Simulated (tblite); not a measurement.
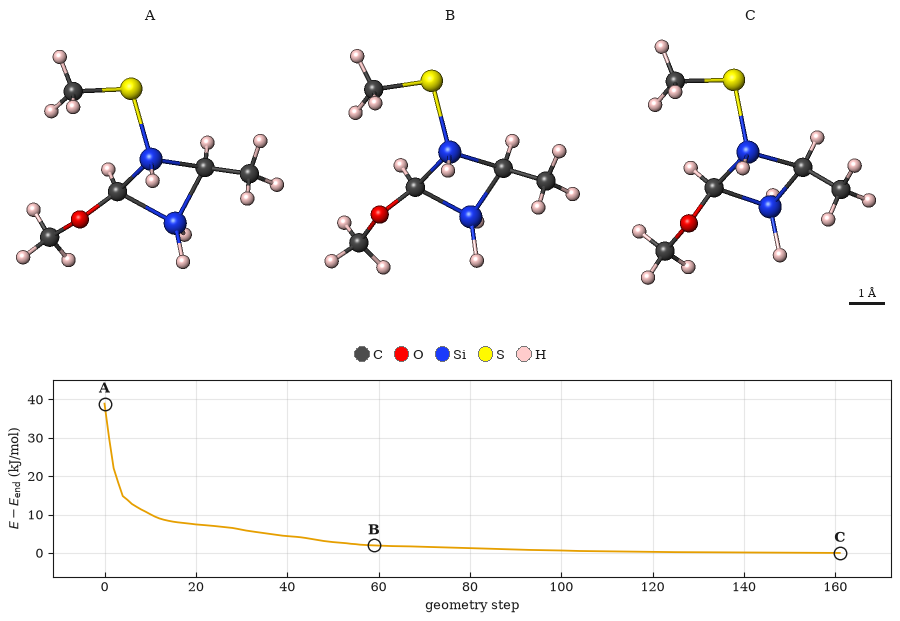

Frames of a relaxation of C5H14OSSi2, marked on the history of the run. Style: ball-and-stick. Shown at a tilt.

These are results of tblite 0.8.0, GFN2-xTB geometry optimisation, gas phase, not measurements. 

What happens along the run?

The energy falls by 38.9 kJ/mol in 161 geometry steps. The largest move after the best rigid fit is that of an H atom, 1.31 Å. By element the largest moves are H 1.31 Å, Si 0.74 Å, C 0.68 Å, O 0.36 Å, S 0.31 Å. Near-neighbour distances that change, for instance: H–Si 1.492 → 1.463 Å, C–O 1.451 → 1.426 Å, C–O 1.418 → 1.399 Å, C–C 1.513 → 1.524 Å. Among the angles between lasting bonds that change: Si–C–Si 84.1° → 92.2°, Si–C–Si 83.4° → 91.4°, C–C–H 113.6° → 108.0°. Among other motions, torsion angles change about C–Si by about 30°, C–Si by about 25°, C–Si by about 25°. From step 0 to 59: an H atom moves most (0.63 Å), energy −37.0 kJ/mol. From step 59 to 161: an H atom moves most (0.81 Å), energy −1.96 kJ/mol.

The GFN2-xTB geometry optimisation behind this (23 atoms in its input) took 6.6 s of wall time on one thread of Intel Xeon at 2.5 GHz, with a peak memory of 0.18 GiB. The host was shared, so the time is rough.
